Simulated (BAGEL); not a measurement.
# C2H6SSi (SMILES C[Si]SC): RI-MP2/def2-SVP (density fitting with qzvpp-jkfit)

Aim: the energy change on altering one bond length of C2H6SSi at RI-MP2/def2-SVP (density fitting with qzvpp-jkfit), from 2 runs. 

The results are computed with BAGEL 1.2.2.

## Step 1: The molecule

C2H6SSi has 10 atoms, charge 0, and is taken as a singlet. SMILES: `C[Si]SC`. Geometry: relaxed at PBE0-D4/def2-TZVP. This is one conformer, not always the lowest.

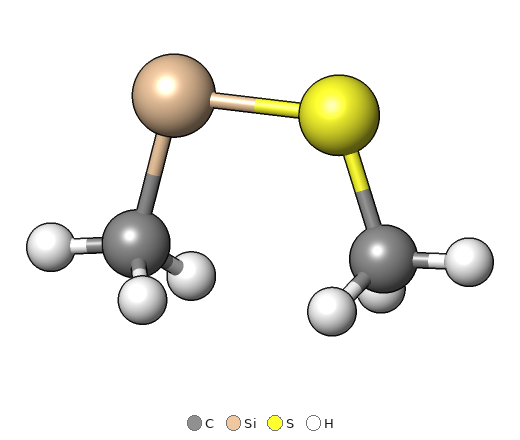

The structure, seen from a chosen angle (carbon grey, silicon light orange, sulfur yellow, hydrogen white).

## Step 2: The energy at RI-MP2/def2-SVP (density fitting with qzvpp-jkfit)

File job.json:

```json
{ "bagel" : [

{
  "title" : "molecule",
  "basis" : "svp",
  "df_basis" : "qzvpp-jkfit",
  "angstrom" : true,
  "geometry" : [
    { "atom" : "C", "xyz" : [      -0.474500,       1.498000,       0.212000 ] },
    { "atom" : "Si", "xyz" : [      -1.532200,       0.664600,      -1.131800 ] },
    { "atom" : "S", "xyz" : [      -0.684600,      -1.277500,      -1.197000 ] },
    { "atom" : "C", "xyz" : [       0.678400,      -1.448200,      -0.013100 ] },
    { "atom" : "H", "xyz" : [      -0.563800,       0.976000,       1.171000 ] },
    { "atom" : "H", "xyz" : [       0.587400,       1.503400,      -0.056300 ] },
    { "atom" : "H", "xyz" : [      -0.795200,       2.531900,       0.356400 ] },
    { "atom" : "H", "xyz" : [       0.331700,      -1.277900,       1.005200 ] },
    { "atom" : "H", "xyz" : [       1.483700,      -0.753100,      -0.246400 ] },
    { "atom" : "H", "xyz" : [       1.052300,      -2.468400,      -0.097000 ] }
  ]
},

{ "title" : "hf" },

{ "title" : "mp2", "ncore" : 12 }

]}
```

The run is started by

```bash
$ BAGEL_NUM_THREADS=1 BAGEL job.json > job.out
```

Standard output:

```text
* using 1 threads per process

  ===============================================================
  ===============================================================

  *** Geometry ***

  { "atom" : "C", "xyz" : [     -0.896675,      2.830810,      0.400622 ] },
  { "atom" : "Si", "xyz" : [     -2.895438,      1.255912,     -2.138792 ] },
  { "atom" : "S", "xyz" : [     -1.293707,     -2.414125,     -2.262002 ] },
  { "atom" : "C", "xyz" : [      1.281990,     -2.736701,     -0.024755 ] },
  { "atom" : "H", "xyz" : [     -1.065428,      1.844373,      2.212869 ] },
  { "atom" : "H", "xyz" : [      1.110025,      2.841014,     -0.106392 ] },
  { "atom" : "H", "xyz" : [     -1.502710,      4.784598,      0.673498 ] },
  { "atom" : "H", "xyz" : [      0.626822,     -2.414881,      1.899553 ] },
  { "atom" : "H", "xyz" : [      2.803787,     -1.423153,     -0.465629 ] },
  { "atom" : "H", "xyz" : [      1.988559,     -4.664600,     -0.183303 ] },

  Number of auxiliary basis functions:      514

  Since a DF basis is specified, we compute 2- and 3-index integrals:
    o Being stored without compression. Storage requirement is 0.036 GB

  Number of basis functions:       94
  Number of electrons      :       48

    * METHOD: MOLECULE                             0.29

  *** RHF ***

  === Nuclear Repulsion ===
   202.3354836625

      * DIIS with orbital gradients will be used.

  === RHF iteration (svp) ===
      0       -765.26166649          0.01327990           0.11
      1       -765.37573526          0.00650367           0.10
      2       -765.39994471          0.00127091           0.10
      3       -765.40182919          0.00023664           0.10
      4       -765.40189663          0.00007737           0.10
      5       -765.40190588          0.00002287           0.10
      6       -765.40190712          0.00000846           0.10
      7       -765.40190728          0.00000267           0.10
      8       -765.40190730          0.00000102           0.10
      9       -765.40190731          0.00000027           0.10
     10       -765.40190731          0.00000009           0.10
     11       -765.40190731          0.00000003           0.10
     12       -765.40190731          0.00000001           0.10
    * SCF iteration converged.

    * Permanent dipole moment:
           (   -0.750621,    -0.231863,    -0.794849) a.u.

    * METHOD: HF                                   1.56

  *** RHF ***

  === Nuclear Repulsion ===
   202.3354836625

      * DIIS with orbital gradients will be used.

  === RHF iteration (svp) ===
      0       -765.40190731          0.00000000           0.10
    * SCF iteration converged.

    * Permanent dipole moment:
           (   -0.750622,    -0.231862,    -0.794850) a.u.

  === DF-MP2 calculation ===

    * freezing 12 orbitals
    * 3-index integral transformation done
    * assembly done

      MP2 correlation energy:   -0.5029034473      0.06

      MP2 total energy:       -765.9048107541

    * METHOD: MP2                                  0.28

  ===============================================================
```

It took 2.3 s on 1 thread of Arm Neoverse V1, shared host; peak memory 0.14 GiB.

## Step 3: The distorted shape

File job.json:

```json
{ "bagel": [

{
  "title": "molecule",
  "basis": "svp",
  "df_basis": "qzvpp-jkfit",
  "angstrom": true,
  "geometry": [
    { "atom": "C", "xyz": [      -0.773611,       2.314135,       0.279118 ] },
    { "atom": "Si", "xyz": [      -1.831311,       1.480735,      -1.064682 ] },
    { "atom": "S", "xyz": [      -0.983711,      -0.461365,      -1.129882 ] },
    { "atom": "C", "xyz": [       0.379289,      -0.632065,       0.054018 ] },
    { "atom": "H", "xyz": [      -0.862911,       1.792135,       1.238118 ] },
    { "atom": "H", "xyz": [       0.288289,       2.319535,       0.010818 ] },
    { "atom": "H", "xyz": [      -1.094311,       3.348035,       0.423518 ] },
    { "atom": "H", "xyz": [       0.032589,      -0.461765,       1.072318 ] },
    { "atom": "H", "xyz": [       1.184589,       0.063035,      -0.179282 ] },
    { "atom": "H", "xyz": [       1.052300,      -2.468400,      -0.097000 ] }
  ]
},

{
  "title": "hf"
},

{
  "title": "mp2",
  "ncore": 12
}

]}
```

The run is started by

```bash
$ BAGEL_NUM_THREADS=1 BAGEL job.json > job.out
```

Standard output:

```text
* using 1 threads per process

  ===============================================================
  ===============================================================

  *** Geometry ***

  { "atom" : "C", "xyz" : [     -1.461913,      4.373081,      0.527457 ] },
  { "atom" : "Si", "xyz" : [     -3.460676,      2.798184,     -2.011957 ] },
  { "atom" : "S", "xyz" : [     -1.858944,     -0.871853,     -2.135168 ] },
  { "atom" : "C", "xyz" : [      0.716752,     -1.194430,      0.102079 ] },
  { "atom" : "H", "xyz" : [     -1.630665,      3.386644,      2.339704 ] },
  { "atom" : "H", "xyz" : [      0.544787,      4.383286,      0.020443 ] },
  { "atom" : "H", "xyz" : [     -2.067948,      6.326869,      0.800333 ] },
  { "atom" : "H", "xyz" : [      0.061584,     -0.872609,      2.026387 ] },
  { "atom" : "H", "xyz" : [      2.238549,      0.119119,     -0.338794 ] },
  { "atom" : "H", "xyz" : [      1.988559,     -4.664600,     -0.183303 ] },

  Number of auxiliary basis functions:      514

  Since a DF basis is specified, we compute 2- and 3-index integrals:
    o Being stored without compression. Storage requirement is 0.036 GB

  Number of basis functions:       94
  Number of electrons      :       48

    * METHOD: MOLECULE                             0.29

  *** RHF ***

  === Nuclear Repulsion ===
   199.6154271003

      * DIIS with orbital gradients will be used.

  === RHF iteration (svp) ===
      0       -765.11059298          0.01288957           0.11
      1       -765.22313765          0.00714986           0.10
      2       -765.25312125          0.00150155           0.10
      3       -765.25586178          0.00058670           0.10
      4       -765.25617463          0.00013051           0.10
      5       -765.25620767          0.00003846           0.10
      6       -765.25621129          0.00001512           0.10
      7       -765.25621170          0.00000438           0.10
      8       -765.25621175          0.00000150           0.10
      9       -765.25621176          0.00000038           0.10
     10       -765.25621176          0.00000014           0.10
     11       -765.25621176          0.00000006           0.10
     12       -765.25621176          0.00000002           0.10
     13       -765.25621176          0.00000001           0.10
    * SCF iteration converged.

    * Permanent dipole moment:
           (   -0.439846,    -0.751218,    -0.729347) a.u.

    * METHOD: HF                                   1.68

  *** RHF ***

  === Nuclear Repulsion ===
   199.6154271003

      * DIIS with orbital gradients will be used.

  === RHF iteration (svp) ===
      0       -765.25621176          0.00000000           0.10
    * SCF iteration converged.

    * Permanent dipole moment:
           (   -0.439846,    -0.751218,    -0.729347) a.u.

  === DF-MP2 calculation ===

    * freezing 12 orbitals
    * 3-index integral transformation done
    * assembly done

      MP2 correlation energy:   -0.5168810760      0.06

      MP2 total energy:       -765.7730928336

    * METHOD: MP2                                  0.27

  ===============================================================
```

It took 2.4 s on 1 thread of Arm Neoverse V1, shared host; peak memory 0.14 GiB.

## Step 4: Outcome

Level: RI-MP2/def2-SVP (density fitting with qzvpp-jkfit), 12 core orbitals frozen.

```
                                                          quantity          value
                                         first shape: total energy  -765.90481 Eh
         first shape: correlation energy (12 core orbitals frozen)     -502.9 mEh
                                     distorted shape: total energy  -765.77309 Eh
     distorted shape: correlation energy (12 core orbitals frozen)     -516.9 mEh
energy change with the C4–H10 bond stretched from 1.090 to 1.962 Å       3.584 eV
```

In words: One bond (distorted shape) is far stretched, which a spin-restricted single reference describes badly; perturbation theory on it can break down and give far too much correlation. With the C4–H10 bond stretched from 1.090 to 1.962 Å the energy rises by 3.58 eV (346 kJ/mol). The first shape isn't relaxed at this level, so the change isn't measured from a minimum. A restricted reference can't describe the breaking bond well at this length.
